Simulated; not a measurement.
# Sn2GeSe3: one candidate of a structure search, part 2 of 2

Where does this trial cell of Sn2GeSe3 go when cell and atoms are let free?

DFT PBE, scalar-relativistic, plane waves, PAW.

**3. Full relaxation**

The input, input.yaml:

```yaml
crystal:
  lattice:
    - [-2.11341891, 2.11341891, 8.96647707]
    - [2.11341891, -2.11341891, 8.96647707]
    - [2.11341891, 2.11341891, -8.96647707]
  atoms:
    - { symbol: Sn, position: [0.83333333, 0.83333333, 0.0] }
    - { symbol: Sn, position: [0.16666667, 0.16666667, 0.0] }
    - { symbol: Ge, position: [0.5, 0.5, 0.0] }
    - { symbol: Se, position: [0.0, 0.0, 0.0] }
    - { symbol: Se, position: [0.66666667, 0.66666667, 0.0] }
    - { symbol: Se, position: [0.33333333, 0.33333333, 0.0] }
basis:
  ecutwfc: 420
kpoints:
  mp_grid: { grid: [12, 12, 12] }
hamiltonian:
  xc: pbe
scf:
  occupations: { method: gaussian, width: 0.01 }
output:
  forces: true
  stress: true
  eigenvalues: true
  write_density: true
  write_potential: true
  elf: true
  volumetric_format: npy
relax:
  adjacent_minimum: "off"
  f_tol: 0.01
  max_steps: 80
  cell: { stress_tol: 0.05 }
```

Command:

```console
dft run input.yaml --threads 1 --pin off --max-ram 2560MiB --backend cpu --events-out ev --progress --plain --runs-dir out
```

The program printed:

```text
Warning: RAYON_NUM_THREADS=1 ignored (pool sized by the plan → 1); use --threads N
basis.fft_grid_basis auto: the FFT boxes are laid along the combinations [[1, -1, 0], [0, 1, 0], [1, 0, 1]] of the cell's own vectors, 5.978, 9.451 and 4.227 Å long. The dense box has 40×64×30 points. Along the cell's own vectors, as sized, it would have 64×64×64, 3.41 times as many. Of the 16 symmetry operations that the crystal satisfies within crystal.symmetry.tolerance (time reversal apart; of a slab, those that keep its plane) the dense box along the cell's own vectors carries 16, and the one as laid loses 14 of those. basis.fft_grid_basis: typed keeps the cell's own vectors: state it where this run's energies or levels are differenced outside the engine with another run's, or held beside a run that keeps those vectors. Those combinations have planes normal to reciprocal vector 3, as the cell's own vectors have. Each planar average written beside output.write_density, output.write_potential has a row for each plane of the box: 30. The volumetric files lie along those combinations, not along the cell's own vectors: a cube or XSF file states them, and fields.json those of NumPy files.
Engine: dft, x86_64-unknown-linux-gnu
Pseudopotentials: kind: paw
Pseudopotential: Sn, paw, valence charge 14, recommended cutoff 420 eV (normal), Sn.paw
Pseudopotential: Ge, paw, valence charge 14, recommended cutoff 420 eV (normal), Ge.paw
Pseudopotential: Se, paw, valence charge 16, recommended cutoff 420 eV (normal), Se.paw
Functional definition: PBE
  parameter kappa = 0.804
  parameter beta = 0.06672455060314922
  exchange = pbe_x(kappa = kappa, mu = beta*pi^2/3)
  correlation = pbe_c(beta = beta)
Crystal: 6 atoms, lattice volume = 160.196 Å³
Basis set: ecut = 420 eV, 3097 PW (Γ), FFT grids on a1−a2, a2, a1+a3, exchange–correlation on 80×128×60 points (8 copies of the dense FFT grid, shifted against one another)
Bands: 54, of which v1, the nominal top of the filled ones, is band 45 counted from 1 (44 counted from 0)
Symmetry: 16 space group operations
Space group: I4/mmm (ITA 139), of the structure as read, at distance tolerance 5.4e-5 Å
k-points: 163 of 1728
Non-local potential: Sn, projectors of the file, l = 0: 2, l = 1: 2, l = 2: 2, l = 3: 2
Non-local potential: Ge, projectors of the file, l = 0: 2, l = 1: 2, l = 2: 3, l = 3: 1
Non-local potential: Se, projectors of the file, l = 0: 2, l = 1: 2, l = 2: 3, l = 3: 1
PAW form: soft (Blöchl's): semilocal exchange-correlation on the pseudo side does not see the compensation charge
PAW one-centre angular grid: Sn, 590 points (default); XC on 64 Gauss nodes
PAW one-centre angular grid: Ge, 590 points (default); XC on 64 Gauss nodes
PAW one-centre angular grid: Se, 590 points (default); XC on 64 Gauss nodes
Initial density: superposition of atomic densities (neutral atoms: chi_scale 0, normalization atom), corrected by the library's trained network
Initial wavefunctions: pseudopotential atomic-orbital guess
Functional: x = pbe(κ = 0.804, μ = 0.2195149727645171), c = pbe(β = 0.06672455060314922)
SCF iter   1: F=—  HF=-32752.620895 eV  |F-HF|=—  |Δ(HF+E_count)|=         —  Δρ=1.47e-3  dr2=1.68e-2  ethr=1.77e-3  ⟨swp⟩=6.6  Hψ=32856  notcnv=0
preconditioner: auto → Resta (q_TF=auto, 2.478 Å⁻¹)  ε∞=4.5  [insulator: Δε(μ)=0.175 eV  Ē_g=8.588 eV  σ=0.010 eV  W_gap=1.00  n_scr=42 (ndim 8)  ℏωp=16.1 eV  f_vac=0.018  D(μ)=0.00/eV (n_scr^D=0)  ε∞_Penn≈4.5]
SCF iter   2: F=—  HF=-32752.616061 eV  |F-HF|=—  |Δ(HF+E_count)|=   4.83e-3  Δρ=7.94e-4  dr2=2.73e-3  ethr=1.87e-5  ⟨swp⟩=3.8  Hψ=17880  notcnv=0  defer=447
SCF iter   3: F=—  HF=-32752.615474 eV  |F-HF|=—  |Δ(HF+E_count)|=   5.87e-4  Δρ=2.87e-4  dr2=3.35e-4  ethr=3.03e-6  ⟨swp⟩=2.6  Hψ=15767  notcnv=0  defer=447
SCF iter   4: F=—  HF=-32752.615412 eV  |F-HF|=—  |Δ(HF+E_count)|=   6.24e-5  Δρ=1.33e-4  dr2=4.31e-5  ethr=3.72e-7  ⟨swp⟩=2.0  Hψ=15770  notcnv=0  defer=447
SCF iter   5: F=—  HF=-32752.615446 eV  |F-HF|=—  |Δ(HF+E_count)|=   3.49e-5  Δρ=4.69e-5  dr2=5.31e-6  ethr=4.79e-8  ⟨swp⟩=2.1  Hψ=15253  notcnv=0  defer=447
SCF iter   6: F=—  HF=-32752.615447 eV  |F-HF|=—  |Δ(HF+E_count)|=   3.49e-7  Δρ=1.73e-5  dr2=5.47e-7  ethr=5.90e-9  ⟨swp⟩=2.0  Hψ=15690  notcnv=0  defer=447
SCF iter   7: F=-32752.615447 eV  HF=-32752.615447 eV  |F-HF|=6.21e-8  |Δ(HF+E_count)|=   6.50e-7  Δρ=6.32e-6  dr2=9.22e-8  ethr=1.11e-10  ⟨swp⟩=13.5  Hψ=71059  notcnv=0
SCF 1 converged in 7 iterations: F = -32752.615447 eV  dr2 = 9.22e-8
  Residual-converged pass: ⟨swp⟩=1.0  Hψ=9460  notcnv=0  max |occ|·‖R‖ = 7.1e-9 eV (tolerance 1.0e-8 eV)  dr2=9.22e-8  dr2_onsite=8.05e-8  max |Δocc| = 3.0e-32
relax step   1: F+E_penalty+E_count = -32752.61544739 eV  Δ(F+E_penalty+E_count) = +0.000e0 eV  max|allowed force component| = 3.865e-1 eV/Å  Δτ_max = 0.0000 Å  P = -0.838 GPa  Ω = 160.196 Å³  (7 SCF iters, dr2 threshold 1.00e-7 eV, accepted)
Crystal: 6 atoms, lattice volume = 156.014 Å³
Basis set: ecut = 420 eV, 3009 PW (Γ), FFT grids on a1−a2, a2, a1+a3, exchange–correlation on 80×128×60 points (8 copies of the dense FFT grid, shifted against one another)
Initial density: handed on by an earlier stage of this run
Initial wavefunctions: those handed on with the density
iter 1 solved again at ethr=4.30e-5 eV; its pass at ethr=3.10e-3 eV (dr2=3.87e-2 eV) is discarded
SCF iter   1: F=—  HF=-32752.691782 eV  |F-HF|=—  |Δ(HF+E_count)|=         —  Δρ=5.12e-3  dr2=3.83e-2  ethr=4.30e-5  ⟨swp⟩=2.9  Hψ=45556  notcnv=0
preconditioner: auto → Resta (q_TF=auto, 2.489 Å⁻¹)  ε∞=4.5  [insulator: Δε(μ)=0.172 eV  Ē_g=8.709 eV  σ=0.010 eV  W_gap=1.00  n_scr=42 (ndim 8)  ℏωp=16.3 eV  f_vac=0.014  D(μ)=0.00/eV (n_scr^D=0)  ε∞_Penn≈4.5]
SCF iter   2: F=—  HF=-32752.681497 eV  |F-HF|=—  |Δ(HF+E_count)|=   1.03e-2  Δρ=2.36e-3  dr2=6.90e-3  ethr=4.25e-5  ⟨swp⟩=2.6  Hψ=11767  notcnv=0
SCF iter   3: F=—  HF=-32752.680026 eV  |F-HF|=—  |Δ(HF+E_count)|=   1.47e-3  Δρ=4.30e-4  dr2=2.87e-4  ethr=7.67e-6  ⟨swp⟩=2.9  Hψ=18271  notcnv=0
SCF iter   4: F=—  HF=-32752.680171 eV  |F-HF|=—  |Δ(HF+E_count)|=   1.46e-4  Δρ=1.87e-4  dr2=5.72e-5  ethr=3.19e-7  ⟨swp⟩=2.0  Hψ=17277  notcnv=0
SCF iter   5: F=—  HF=-32752.680184 eV  |F-HF|=—  |Δ(HF+E_count)|=   1.27e-5  Δρ=5.46e-5  dr2=6.29e-6  ethr=6.35e-8  ⟨swp⟩=2.0  Hψ=14507  notcnv=0
SCF iter   6: F=—  HF=-32752.680185 eV  |F-HF|=—  |Δ(HF+E_count)|=   6.01e-7  Δρ=1.90e-5  dr2=7.40e-7  ethr=6.99e-9  ⟨swp⟩=2.0  Hψ=16106  notcnv=0
SCF iter   7: F=-32752.680185 eV  HF=-32752.680186 eV  |F-HF|=5.27e-8  |Δ(HF+E_count)|=   9.02e-7  Δρ=6.31e-6  dr2=8.29e-8  ethr=6.67e-10  ⟨swp⟩=9.8  Hψ=70746  notcnv=0
SCF 2 converged in 7 iterations: F = -32752.680185 eV  dr2 = 8.29e-8
  Residual-converged pass: ⟨swp⟩=1.0  Hψ=9455  notcnv=0  max |occ|·‖R‖ = 7.1e-9 eV (tolerance 1.0e-8 eV)  dr2=8.29e-8  dr2_onsite=1.24e-7  max |Δocc| = 1.7e-45
relax step   2: F+E_penalty+E_count = -32752.68018548 eV  Δ(F+E_penalty+E_count) = -6.474e-2 eV  max|allowed force component| = 1.052e-1 eV/Å  Δτ_max = 0.1239 Å  P = +0.429 GPa  Ω = 156.014 Å³  energy of the carried Pulay correction = +5.455e-4 eV  (7 SCF iters, dr2 threshold 6.00e-7 eV, accepted)
Crystal: 6 atoms, lattice volume = 158.147 Å³
Basis set: ecut = 420 eV, 3033 PW (Γ), FFT grids on a1−a2, a2, a1+a3, exchange–correlation on 80×128×60 points (8 copies of the dense FFT grid, shifted against one another)
iter 1 solved again at ethr=5.45e-6 eV; its pass at ethr=3.10e-3 eV (dr2=4.91e-3 eV) is discarded
SCF iter   1: F=—  HF=-32752.687160 eV  |F-HF|=—  |Δ(HF+E_count)|=         —  Δρ=1.62e-3  dr2=4.55e-3  ethr=5.45e-6  ⟨swp⟩=3.0  Hψ=45821  notcnv=0
preconditioner: auto → Resta (q_TF=auto, 2.484 Å⁻¹)  ε∞=4.5  [insulator: Δε(μ)=0.163 eV  Ē_g=8.670 eV  σ=0.010 eV  W_gap=1.00  n_scr=42 (ndim 8)  ℏωp=16.2 eV  f_vac=0.019  D(μ)=0.00/eV (n_scr^D=0)  ε∞_Penn≈4.5]
SCF iter   2: F=—  HF=-32752.686262 eV  |F-HF|=—  |Δ(HF+E_count)|=   8.98e-4  Δρ=7.74e-4  dr2=8.61e-4  ethr=5.05e-6  ⟨swp⟩=2.7  Hψ=13088  notcnv=0
SCF iter   3: F=—  HF=-32752.686201 eV  |F-HF|=—  |Δ(HF+E_count)|=   6.08e-5  Δρ=1.97e-4  dr2=7.19e-5  ethr=9.57e-7  ⟨swp⟩=2.0  Hψ=16140  notcnv=0
SCF iter   4: F=—  HF=-32752.686244 eV  |F-HF|=—  |Δ(HF+E_count)|=   4.30e-5  Δρ=6.16e-5  dr2=8.55e-6  ethr=7.99e-8  ⟨swp⟩=2.0  Hψ=15322  notcnv=0
SCF iter   5: F=—  HF=-32752.686245 eV  |F-HF|=—  |Δ(HF+E_count)|=   6.75e-7  Δρ=2.04e-5  dr2=1.14e-6  ethr=9.50e-9  ⟨swp⟩=2.0  Hψ=16137  notcnv=0
SCF iter   6: F=-32752.686245 eV  HF=-32752.686245 eV  |F-HF|=1.89e-7  |Δ(HF+E_count)|=   4.81e-7  Δρ=8.96e-6  dr2=1.55e-7  ethr=6.67e-10  ⟨swp⟩=10.0  Hψ=71358  notcnv=0
SCF 3 converged in 6 iterations: F = -32752.686245 eV  dr2 = 1.55e-7
  Residual-converged pass: ⟨swp⟩=1.0  Hψ=9455  notcnv=0  max |occ|·‖R‖ = 7.1e-9 eV (tolerance 1.0e-8 eV)  dr2=1.55e-7  dr2_onsite=2.14e-8  max |Δocc| = 1.8e-42
relax step   3: F+E_penalty+E_count = -32752.68624532 eV  Δ(F+E_penalty+E_count) = -6.060e-3 eV  max|allowed force component| = 1.733e-2 eV/Å  Δτ_max = 0.0421 Å  P = -0.126 GPa  Ω = 158.147 Å³  energy of the carried Pulay correction = +2.656e-4 eV  (6 SCF iters, dr2 threshold 6.00e-7 eV, accepted)
[... 11 lines left out ...]
relax step   4: F+E_penalty+E_count = -32752.68663547 eV  Δ(F+E_penalty+E_count) = -3.901e-4 eV  max|allowed force component| = 1.599e-2 eV/Å  Δτ_max = 0.0080 Å  P = -0.074 GPa  Ω = 157.896 Å³  energy of the carried Pulay correction = +2.983e-4 eV  (5 SCF iters, dr2 threshold 1.32e-7 eV, accepted)
[... 9 lines left out ...]
relax step   5: F+E_penalty+E_count = -32752.68680957 eV  Δ(F+E_penalty+E_count) = -1.741e-4 eV  max|allowed force component| = 1.580e-3 eV/Å  Δτ_max = 0.0034 Å  P = +0.014 GPa  Ω = 157.647 Å³  energy of the carried Pulay correction = +3.309e-4 eV  (5 SCF iters, dr2 threshold 5.97e-8 eV, accepted)
Initial wavefunctions: pseudopotential atomic-orbital guess (no wavefunctions were taken with the density)
iter 1 solved again at ethr=1.03e-7 eV; its pass at ethr=3.10e-3 eV (dr2=9.30e-5 eV) is discarded
SCF iter   1: F=—  HF=-32752.686454 eV  |F-HF|=—  |Δ(HF+E_count)|=         —  Δρ=1.16e-5  dr2=4.41e-8  ethr=1.03e-7  ⟨swp⟩=3.2  Hψ=57976  notcnv=0
preconditioner: auto → Resta (q_TF=auto, 2.485 Å⁻¹)  ε∞=4.5  [insulator: Δε(μ)=0.171 eV  Ē_g=8.679 eV  σ=0.010 eV  W_gap=1.00  n_scr=42 (ndim 8)  ℏωp=16.2 eV  f_vac=0.018  D(μ)=0.00/eV (n_scr^D=0)  ε∞_Penn≈4.5]
SCF iter   2: F=—  HF=-32752.686479 eV  |F-HF|=—  |Δ(HF+E_count)|=   2.52e-5  Δρ=6.67e-6  dr2=1.98e-8  ethr=4.89e-11  ⟨swp⟩=2.3  Hψ=16267  notcnv=0
SCF iter   3: F=—  HF=-32752.686479 eV  |F-HF|=—  |Δ(HF+E_count)|=   2.95e-8  Δρ=2.44e-6  dr2=3.87e-9  ethr=2.19e-11  ⟨swp⟩=2.0  Hψ=13617  notcnv=0
SCF iter   4: F=—  HF=-32752.686479 eV  |F-HF|=—  |Δ(HF+E_count)|=   4.79e-9  Δρ=4.67e-7  dr2=4.10e-10  ethr=4.30e-12  ⟨swp⟩=2.0  Hψ=13692  notcnv=0
SCF iter   5: F=—  HF=-32752.686479 eV  |F-HF|=—  |Δ(HF+E_count)|=  2.91e-10  Δρ=1.97e-7  dr2=7.83e-11  ethr=1.00e-12  ⟨swp⟩=2.0  Hψ=13238  notcnv=0
SCF iter   6: F=-32752.686479 eV  HF=-32752.686479 eV  |F-HF|=7.28e-12  |Δ(HF+E_count)|=  1.24e-10  Δρ=6.66e-8  dr2=1.49e-11  ethr=1.00e-12  ⟨swp⟩=6.0  Hψ=40565  notcnv=0
SCF 6 converged in 6 iterations: F = -32752.686479 eV  dr2 = 1.49e-11
relax step   6: F+E_penalty+E_count = -32752.68647942 eV  Δ(F+E_penalty+E_count) = +3.301e-4 eV  max|allowed force component| = 1.587e-3 eV/Å  Δτ_max = 0.0000 Å  P = +0.014 GPa  Ω = 157.647 Å³  stress off target by 1.53e-2 GPa  SCF on the basis re-selected at this cell (its energy is not comparable with the rows above)  (6 SCF iters)
basis re-selected at this cell: Δ(F+E_penalty+E_count) = +3.301e-4 eV, ΔP = -0.000 GPa vs the last step (what re-selecting the basis moved, of the pressure what is left beyond the Pulay correction that the steps carried, after the strain that the cell walked since its last selection, with what the two solves' SCF thresholds leave and, on support functions, any second-order correction that the steps lacked; it is no measure of the basis error at this ecutwfc). This SCF's stress stands 1.53e-2 GPa from its target on what of the cell is left free (relax.cell.stress_tol is 5.00e-2 GPa) and its largest allowed force component is 1.59e-3 eV/Å (relax.f_tol is 1.00e-2 eV/Å): within both
SCF converged after 6 iterations
Free energy (F): -32752.686479 eV
Harris-Foulkes:  -32752.686479 eV  (|F-HF|=7.28e-12)
Internal energy: -32752.686479 eV  (E = F + TS)
E sigma→0 (E₀):  -32752.686479 eV
Fermi energy:    9.074792 eV
--- Per-component energies (eV) ---
  E_band       = -1489.972885
  E_kinetic    = 832.039401
  E_local      = -11432.454675  (includes V_loc(G=0)·N_el)
  E_nonlocal   = -1439.835694
  E_hartree    = 5722.376740
  E_xc         = -1153.882894
  E_vxc        = -550.727997  (∫ρ·V_xc dr)
  E_paw        = -16013.053872  (= ΣΔE_a)
  E_vpaw       = -343.745685  (= ΣTr[D̂ρ^β])
  E_aug_tail   = -0.001455  (compensation charges beyond the density's cutoff)
  E_ewald      = -9267.874030
  E_smearing   = -0.000000  (= −TS)
  E_closure    = -0.000000  (closes the sum)
  Σ components = -32752.686479   (vs F -32752.686479, Δ=0.00e0)
--- Forces (eV/Å), atoms counted from 1 ---
  atom   1  Sn    -0.00000000     0.00000000    -0.00158735
  atom   2  Sn    -0.00000000     0.00000000     0.00158735
  atom   3  Ge    -0.00000000    -0.00000000    -0.00000000
  atom   4  Se     0.00000000     0.00000000     0.00000000
  atom   5  Se    -0.00000000     0.00000000     0.00040401
  atom   6  Se    -0.00000000     0.00000000    -0.00040401
  max |Σ_I F_I| component: 1.73e-18 eV/Å
--- Stress (GPa, compression-positive) ---
        0.015313       0.000000       0.000000
        0.000000       0.015313       0.000000
        0.000000       0.000000       0.010321
  P = ⅓ Tr σ = 0.0136 GPa (0.136 kbar)
--- Band table (eV; the first three rows and the last of 163) ---
  k-point 0: bands = ["-38.9043", "-38.9005", "-38.9005", "-38.8951", "-38.8945", "-38.8501", "-38.8501", "-38.8482", "-38.8482", "-38.8450", "-38.8450", "-38.8445", "-38.8445", "-38.8445", "-38.8445", "-16.2980", "-16.2956", "-16.2836", "-16.2829", "-16.2829", "-12.7986", "-12.7892", "-12.7822", "-12.7793", "-12.7741", "-12.7741", "-12.7725", "-12.7693", "-12.7663", "-12.7663", "-5.1535", "-4.3515", "-4.0811", "1.3267", "2.4270", "3.5743", "5.2312", "5.4232", "5.4232", "5.5552", "5.5552", "5.6062", "6.7349", "6.7349", "6.8007", "12.2707", "12.3278", "12.3873", "12.5694", "12.5694", "12.6049", "13.2988", "13.7095", "13.7095"]
  k-point 1: bands = ["-38.9043", "-38.9005", "-38.9005", "-38.8951", "-38.8945", "-38.8501", "-38.8501", "-38.8482", "-38.8482", "-38.8450", "-38.8450", "-38.8445", "-38.8445", "-38.8445", "-38.8445", "-16.2977", "-16.2958", "-16.2834", "-16.2830", "-16.2830", "-12.7971", "-12.7885", "-12.7805", "-12.7778", "-12.7744", "-12.7741", "-12.7739", "-12.7703", "-12.7669", "-12.7664", "-5.0834", "-4.3120", "-4.0526", "1.1557", "2.1671", "3.2513", "5.1373", "5.2516", "5.3813", "5.3995", "6.1547", "6.1980", "6.6084", "6.7387", "7.2443", "11.5073", "12.1071", "12.3088", "12.5026", "12.5686", "12.6871", "12.7561", "12.8756", "13.4215"]
  k-point 2: bands = ["-38.9043", "-38.9005", "-38.9005", "-38.8952", "-38.8945", "-38.8501", "-38.8501", "-38.8481", "-38.8481", "-38.8450", "-38.8450", "-38.8445", "-38.8445", "-38.8445", "-38.8445", "-16.2970", "-16.2963", "-16.2831", "-16.2831", "-16.2830", "-12.7933", "-12.7865", "-12.7780", "-12.7765", "-12.7757", "-12.7749", "-12.7739", "-12.7717", "-12.7690", "-12.7667", "-4.8819", "-4.2041", "-3.9814", "0.8420", "1.7176", "2.6765", "4.8395", "4.9609", "5.2883", "5.6209", "6.2806", "6.2877", "7.2294", "7.5908", "8.0096", "10.1091", "10.7776", "10.8625", "11.9649", "12.4917", "12.6444", "12.9100", "13.1519", "13.2336"]
  k-point 162: bands = ["-38.9043", "-38.9005", "-38.9005", "-38.8951", "-38.8945", "-38.8501", "-38.8501", "-38.8482", "-38.8482", "-38.8450", "-38.8450", "-38.8445", "-38.8445", "-38.8445", "-38.8445", "-16.2980", "-16.2956", "-16.2836", "-16.2829", "-16.2829", "-12.8004", "-12.7874", "-12.7822", "-12.7793", "-12.7742", "-12.7742", "-12.7725", "-12.7693", "-12.7662", "-12.7662", "-4.9642", "-4.7878", "-3.8216", "1.6317", "2.7494", "3.2072", "3.3180", "5.1730", "5.1730", "6.0811", "6.0811", "6.4354", "6.4354", "7.7201", "8.1619", "10.0540", "10.7298", "11.9391", "12.4465", "12.4465", "13.4166", "13.4680", "13.4680", "13.7475"]
--- Relaxed structure (5 steps of the walk, 5 accepted, 1 SCFs on fresh bases) ---
  F+E_penalty+E_count = -32752.68647942 eV   max|allowed force component| = 1.587e-3 eV/Å   (the final SCF, on the basis selected at the relaxed cell)
  cell:  # Å, volume = 157.6466 Å³
    - [-2.1015433789010904, 2.1015433789010904, 8.923762712005896]
    - [2.1015433789010904, -2.1015433789010904, 8.923762712005896]
    - [2.1015433789010904, 2.1015433789010904, -8.923762712005896]
  atoms:
    - { symbol: Sn, position: [0.8361019585869622, 0.8361019585869622, 6.330349492663223e-36] }
    - { symbol: Sn, position: [0.16389804141303785, 0.16389804141303785, 4.3367074705815326e-36] }
    - { symbol: Ge, position: [0.5, 0.5, -1.9984927124242589e-35] }
    - { symbol: Se, position: [-8.061153144996222e-20, -8.061153144996224e-20, -1.8050709122634837e-35] }
    - { symbol: Se, position: [0.658419324097766, 0.658419324097766, 9.54700919448863e-36] }
    - { symbol: Se, position: [0.3415806759022339, 0.3415806759022339, 6.370623799497896e-36] }
```

It took 18 min on 1 thread of Intel Xeon at 2.50GHz (Skylake/Cascade Lake), shared host; peak memory 1.2 GiB.

Step by step:

```csv
step,E - E(step 1) (eV/cell),largest force component (eV/Å),pressure (GPa),volume (Å³)
1,0.0000,0.3865,-0.84,160.20
2,-0.0647,0.1052,0.43,156.01
3,-0.0708,0.0173,-0.13,158.15
4,-0.0712,0.0160,-0.07,157.90
5,-0.0714,0.0016,0.01,157.65
6,-0.0710,0.0016,0.01,157.65
```

Step 1 is the start. Step 6 repeats the geometry before it on a plane-wave basis chosen anew for that cell, so its energy need not be comparable with the rows above.

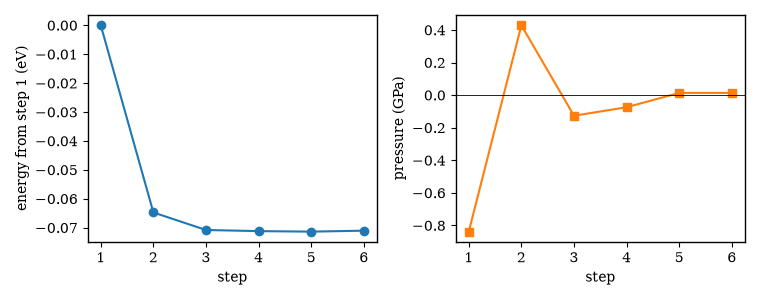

Energy and pressure along the relaxation.

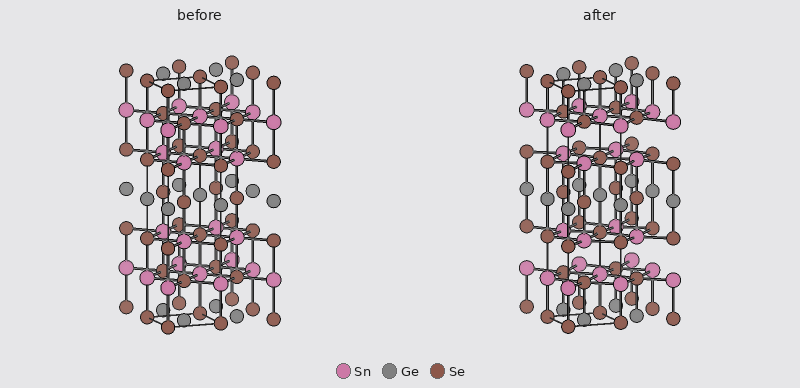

Before and after, at one scale.

Lengths and angles in the start's conventional setting:

|  | before | after | change |
| --- | --- | --- | --- |
| a (Å) | 4.227 | 4.203 | -0.6 % |
| b (Å) | 4.227 | 4.203 | -0.6 % |
| c (Å) | 17.933 | 17.848 | -0.5 % |
| volume (Å³/atom) | 26.70 | 26.27 | -1.6 % |
| shortest distance (Å) | 2.989 | 2.827 | -5.4 % |
| space group (0.01 Å) | I4/mmm | I4/mmm | same |

Forces and stress were held to the start's 16 operations: a distortion of lower symmetry was not tested.

The maps below are laid out on this run's own conventional cell (a, b, c = 4.203, 4.203, 17.848 Å).

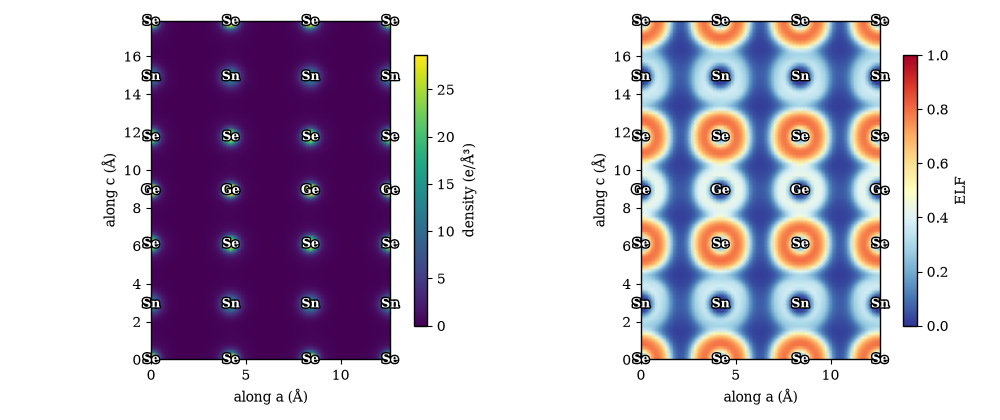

Density (left) and ELF (right) in a lattice plane of the grid's cell (edges 4.20 and 17.85 Å, at 0.000 of the third edge), which holds Sn and Ge and Se. Only atoms in the plane are labelled; the density scale stops at 28.64 e/Å³. Both are smooth fields of the valence electrons: close to the nuclei they are not physical.

Outside the cores ELF peaks at 0.80 in the shell around Se, 0.9 Å from Se.

**4. Outcome**

What follows sums up all 2 parts. Changes of volume or cell count from the first structure of part 1.

| quantity | value |
| --- | --- |
| symmetry at the end (tolerance 0.02 Å) | space group I4/mmm (No. 139) |
| conventional cell | a = 4.203 Å, b = 4.203 Å, c = 17.848 Å, α = 90.00°, β = 90.00°, γ = 90.00° |
| volume | 26.27 Å³/atom |
| energy over the elements, grey Sn | -0.34 eV/atom |
| gap on the mesh | 0.17 eV |

In words: The space group I4/mmm (No. 139) is kept, and the volume per atom shrinks by 1.6 % from the first guess. A negative formation energy is needed for stability but isn't enough; other structures and compounds were not set against it here. No finished test with a distortion of lower symmetry is shown, so the end may be a saddle point.

Spin-orbit coupling is left out, though the cell holds Sn; it can move the gap.
